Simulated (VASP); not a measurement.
## In2Ni3Se2 with rev-vdW-DF2 + U: from relaxation to properties

Aim: relax In2Ni3Se2, then compute properties on the relaxed cell. The steps: relaxing cell and atoms (rev-vdW-DF2 + U), density, ELF and potential (rev-vdW-DF2 + U), bands along the symmetry lines (rev-vdW-DF2 + U), density of states (rev-vdW-DF2 + U), optical spectrum (rev-vdW-DF2 + U) and zone-centre phonons (rev-vdW-DF2 + U). The start is a computed cell from the Materials Project.

Method: rev-vdW-DF2, DFT+U (Ni d 3 eV), spin-polarised from a ferromagnetic start; plane waves and PAW (In_d, Ni, Se), in VASP 6.6.1.

### 1. Set-up

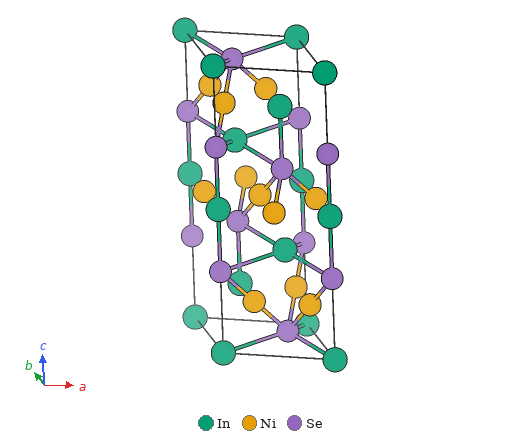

The starting structure, seen slightly off an axis (indium teal, nickel orange, selenium purple). This picture shows the conventional cell, with its axes. Bonds to atoms that aren't drawn are left out. Some periodic images of atoms are drawn too.

Coordinates:

```xyz
7
Lattice="2.7101 1.5647 4.7175 -2.7101 1.5647 4.7175 0.0000 -3.1293 4.7175" Properties=species:S:1:pos:R:3 pbc="T T T"
In    0.0000    0.0000    0.0000
In    0.0000    0.0000    7.0762
Ni    0.0000   -1.5647    2.3587
Ni   -1.3550    0.7823    2.3587
Ni    1.3550    0.7823    2.3587
Se    0.0000    0.0000    4.0022
Se    0.0000    0.0000   10.1502
```

### 2. Relaxing cell and atoms (rev-vdW-DF2 + U)

Properties are meant for the cell that this level of theory prefers, so cell and atoms are relaxed first (ISIF = 3) until forces and stress are small; EDIFFG sets the threshold. rev-vdW-DF2 revises the exchange of vdW-DF2 for solids. LUSE_VDW switches on a nonlocal correlation term for dispersion. A Hubbard U penalises fractional filling of the localised shell, which semilocal functionals favour.

File INCAR:

```
SYSTEM = In2Ni3Se2
PREC = Accurate
ENCUT = 400
EDIFF = 1E-06
NELM = 100
ISMEAR = 0
SIGMA = 0.05
LREAL = .FALSE.
ALGO = Normal
GGA = MK
AGGAC = 0
LUSE_VDW = .TRUE.
PARAM1 = 0.1234
PARAM2 = 0.711357
ZAB_VDW = -1.8867
LASPH = .TRUE.
NBANDS = 47
ISPIN = 2
MAGMOM = 0 0 1 1 1 0 0
LDAU = .TRUE.
LDAUTYPE = 2
LDAUL = -1 2 -1
LDAUU = 0 3 0
LDAUJ = 0 0 0
LDAUPRINT = 1
LMAXMIX = 4
LORBIT = 11
LWAVE = .FALSE.
LCHARG = .FALSE.
KPAR = 4
IBRION = 2
NSW = 60
ISIF = 3
EDIFFG = -0.01
```

File POSCAR:

```
In2Ni3Se2
1.0
    2.7100825649      1.5646668984      4.7174557328
   -2.7100825649      1.5646668984      4.7174557328
    0.0000000000     -3.1293337967      4.7174557328
In Ni Se
2 3 2
Direct
    0.0000000000      0.0000000000      0.0000000000
    0.5000000000      0.5000000000      0.5000000000
    0.0000000000      0.0000000000      0.5000000000
    0.0000000000      0.5000000000      0.0000000000
    0.5000000000      0.0000000000      0.0000000000
    0.2827914800      0.2827914800      0.2827914800
    0.7172085200      0.7172085200      0.7172085200
```

File KPOINTS:

```
Automatic mesh
0
Gamma
5 5 5
0 0 0
```

PAW data sets: In_d, Ni and Se (PBE family, release 64).

The run is started by

```console
$ mpirun -np 4 vasp_std
```

Log:

```text
[banner, memory and clock lines left out]
running    4 mpi-ranks, on    1 nodes
 distrk:  each k-point on    1 cores,    4 groups
 distr:  one band on    1 cores,    1 groups

 POSCAR found type information on POSCAR InNiSe
 POSCAR found :  3 types and       7 ions
|                                                                             |
|               ----> ADVICE to this user running VASP <----                  |
|                                                                             |
|     You have switched on vdW-DFT.                                           |
|     This routine was written and supplied by Jiri Klimes. We recommend      |
|     that you carefully read and cite the following publications:            |
|       J. Klimes, D.R. Bowler, A. Michelides                                 |
|          J. Phys.: Cond Matt. 22 022201 (2010)                              |
|       J. Klimes, D.R. Bowler, A. Michelides                                 |
|          Phys. Rev. B. 83, 195131 (2011)                                    |
|     and references therein.                                                 |
|                                                                             |

|                                                                             |
|               ----> ADVICE to this user running VASP <----                  |
|                                                                             |
|     You enforced a specific xc type in the INCAR file but a different       |
|     [... a line on the potential file left out ...]
|     I HOPE YOU KNOW WHAT YOU ARE DOING!                                     |
|                                                                             |

 LDA part: xc-table for (Slater+PW92), standard interpolation
 POSCAR, INCAR and KPOINTS ok, starting setup
 FFT: planning ... GRIDC
 FFT: planning ... GRID_SOFT
 FFT: planning ... GRID
 WAVECAR not read
 entering main loop
       N       E                     dE             d eps       ncg     rms          rms(c)
DAV:   1     0.598127791182E+03    0.59813E+03   -0.25140E+04  3579   0.157E+03
DAV:   2     0.621800429258E+02   -0.53595E+03   -0.51269E+03  3579   0.403E+02
DAV:   3    -0.779083587044E+01   -0.69971E+02   -0.67730E+02  3939   0.165E+02
DAV:   4    -0.110227157513E+02   -0.32319E+01   -0.32078E+01  4100   0.356E+01
DAV:   5    -0.111480337657E+02   -0.12532E+00   -0.12528E+00  5293   0.680E+00    0.150E+01
DAV:   6    -0.120222764409E+02   -0.87424E+00   -0.11822E+01  4215   0.454E+01    0.133E+01
DAV:   7    -0.102433220156E+02    0.17790E+01   -0.57554E+00  4578   0.363E+01    0.516E+00
DAV:   8    -0.102311142172E+02    0.12208E-01   -0.92373E-01  4793   0.792E+00    0.207E+00
DAV:   9    -0.102389962251E+02   -0.78820E-02   -0.21116E-01  4000   0.481E+00    0.888E-01
DAV:  10    -0.102409176574E+02   -0.19214E-02   -0.23245E-02  4914   0.131E+00    0.629E-01
DAV:  11    -0.102427742274E+02   -0.18566E-02   -0.75816E-03  4647   0.813E-01    0.314E-01
DAV:  12    -0.102431281938E+02   -0.35397E-03   -0.20096E-03  4775   0.488E-01    0.109E-01
DAV:  13    -0.102432379353E+02   -0.10974E-03   -0.58525E-04  4195   0.163E-01    0.677E-02
DAV:  14    -0.102432588472E+02   -0.20912E-04   -0.62034E-05  4098   0.663E-02    0.325E-02
DAV:  15    -0.102432707383E+02   -0.11891E-04   -0.32717E-05  4450   0.585E-02    0.839E-03
DAV:  16    -0.102432723428E+02   -0.16045E-05   -0.71056E-06  3768   0.190E-02    0.517E-03
DAV:  17    -0.102432727506E+02   -0.40784E-06   -0.10767E-06  2354   0.790E-03
   1 F= -.10243273E+02 E0= -.10241803E+02  d E =-.102433E+02  mag=     0.0277
 curvature:   0.00 expect dE= 0.000E+00 dE for cont linesearch  0.000E+00
 trial: gam= 0.00000 g(F)=  0.254E-03 g(S)=  0.751E-02 ort = 0.000E+00 (trialstep = 0.100E+01)
 search vector abs. value=  0.776E-02
 bond charge predicted
       N       E                     dE             d eps       ncg     rms          rms(c)
DAV:   1    -0.104022080161E+02   -0.15894E+00   -0.22207E+00  4076   0.175E+01    0.346E+00
DAV:   2    -0.105534088253E+02   -0.15120E+00   -0.19759E+00  3898   0.188E+01    0.450E+00
DAV:   3    -0.102499225476E+02    0.30349E+00   -0.85258E-01  4056   0.134E+01    0.646E-01
DAV:   4    -0.102464520610E+02    0.34705E-02   -0.50117E-02  4219   0.170E+00    0.381E-01
DAV:   5    -0.102452457406E+02    0.12063E-02   -0.45004E-03  4484   0.837E-01    0.145E-01
DAV:   6    -0.102451520758E+02    0.93665E-04   -0.10262E-03  4169   0.214E-01    0.645E-02
DAV:   7    -0.102451529045E+02   -0.82871E-06   -0.15873E-04  6021   0.118E-01    0.485E-02
DAV:   8    -0.102451482007E+02    0.47038E-05   -0.25149E-05  4252   0.513E-02    0.279E-02
DAV:   9    -0.102451463159E+02    0.18848E-05   -0.13158E-05  5446   0.335E-02    0.772E-03
DAV:  10    -0.102451461459E+02    0.16996E-06   -0.31185E-06  3529   0.170E-02
   2 F= -.10245146E+02 E0= -.10243563E+02  d E =-.187340E-02  mag=     0.0171
[... from here on, the cycles between the ionic steps are left out ...]
   3 F= -.10245829E+02 E0= -.10244253E+02  d E =-.255631E-02  mag=     0.0140
   4 F= -.10246580E+02 E0= -.10244974E+02  d E =-.751219E-03  mag=     0.0117
   5 F= -.10246755E+02 E0= -.10245134E+02  d E =-.925550E-03  mag=     0.0093
   6 F= -.10246755E+02 E0= -.10245132E+02  d E =-.925760E-03  mag=     0.0083
   7 F= -.10246753E+02 E0= -.10245128E+02  d E =-.923892E-03  mag=     0.0072
   8 F= -.10246828E+02 E0= -.10245204E+02  d E =-.749882E-04  mag=     0.0052
   9 F= -.10246847E+02 E0= -.10245225E+02  d E =-.938922E-04  mag=     0.0040
  10 F= -.10246849E+02 E0= -.10245236E+02  d E =-.963747E-04  mag=     0.0025
  11 F= -.10246854E+02 E0= -.10245236E+02  d E =-.101186E-03  mag=     0.0019
  12 F= -.10246853E+02 E0= -.10245237E+02  d E =-.100530E-03  mag=     0.0015
  13 F= -.10246848E+02 E0= -.10245236E+02  d E =0.555822E-05  mag=     0.0010
 trial-energy change:    0.000006  1 .order   -0.000004   -0.000072    0.000064
 step:   0.4089(harm=  0.5111)  dis= 0.00066  next Energy=   -10.246868 (dE=-0.146E-04)
 bond charge predicted
       N       E                     dE             d eps       ncg     rms          rms(c)
DAV:   1    -0.102470244205E+02   -0.17691E-03   -0.42217E-03  4282   0.584E-01    0.111E-01
DAV:   2    -0.102471488118E+02   -0.12439E-03   -0.19822E-03  4412   0.573E-01    0.137E-01
DAV:   3    -0.102468821286E+02    0.26668E-03   -0.82569E-04  4253   0.397E-01    0.302E-02
DAV:   4    -0.102468705468E+02    0.11582E-04   -0.57156E-05  4402   0.627E-02    0.120E-02
DAV:   5    -0.102468685050E+02    0.20418E-05   -0.54514E-06  4100   0.282E-02    0.321E-03
DAV:   6    -0.102468681818E+02    0.32324E-06   -0.18508E-06  2815   0.122E-02
  14 F= -.10246868E+02 E0= -.10245253E+02  d E =-.146995E-04  mag=     0.0007
 curvature:  -0.51 expect dE=-0.131E-05 dE for cont linesearch -0.255E-06
 trial: gam= 0.05058 g(F)=  0.277E-07 g(S)=  0.252E-05 ort =-0.890E-05 (trialstep = 0.851E+00)
 search vector abs. value=  0.205E-05
 reached required accuracy - stopping structural energy minimisation
```

Elapsed: 16 min, on 4 MPI ranks of AMD EPYC 9R14 (Zen 4), shared host; peak memory 2.7 GiB.

Lines that name or quote the potential files are left out of all logs, and their timing lines are given in words.

(Continued in part 2 of 7.)

[Lines on the potential files, build, host, timing and source positions are cut from VASP's logs without a mark.]

[Logs are printed without paths, hosts, clocks, repeated set-up lines and the standing remarks that a program may print on its own settings, such as how far it seeks lower states.]

[Hosts, paths, dates, database ids (printed as entryN), source tags and the programs' standing remarks are cut or masked in the printed files.]

[A measured line is paired with the nearest computed mode of its activity, which favours agreement.]

[In band tables of VASP the shares of atoms and orbitals are scaled to a sum of 1 inside the atoms' spheres.]
